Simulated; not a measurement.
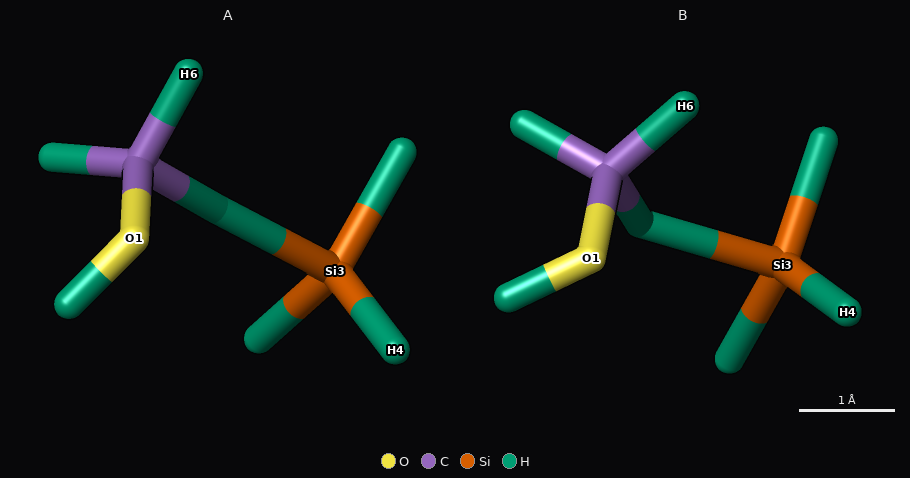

Two geometries of CH7OSi (charge +1), drawn at one scale. One is the start of a relaxation, the other its converged end. Style: stick. Shown from a free direction.

Computed with an electronic-structure code, RKS PBE0-D4/def2-TZVP. (force threshold 0.005 eV/Å; at most 200 steps)

Which geometry has the lower energy?

Structure B is the relaxed one. An H atom moves most after the best rigid fit: 0.55 Å. By element the largest moves are H 0.55 Å, O 0.27 Å, C 0.19 Å, Si 0.13 Å. Among the contacts that change: C–H 1.316 → 1.250 Å, H–Si 1.493 → 1.474 Å, C–H 1.107 → 1.089 Å, H–O 0.982 → 0.966 Å. Among the angles between lasting bonds that change: C–H–Si 168.7° → 131.7°, H–C–H 97.3° → 106.0°, H–Si–H 99.5° → 94.0°. Over 18 accepted moves (20 points after the start) the energy falls by 0.067 eV. The largest force component goes from 0.59 to 0.004 eV/Å. The line search rejected the trial steps at points 7, 10 of the run, counted from 0.

Cost: a run of the PBE0-D4/def2-TZVP calculation behind this (10 atoms in its input) took 57 s (wall time) on 2 threads of Arm Neoverse V2. Launch command: `dft run in.yaml --threads 2 --pin off --events-out ev --progress --plain --max-ram 4352MiB`. The host was shared, so the time is rough. The program was a development build.
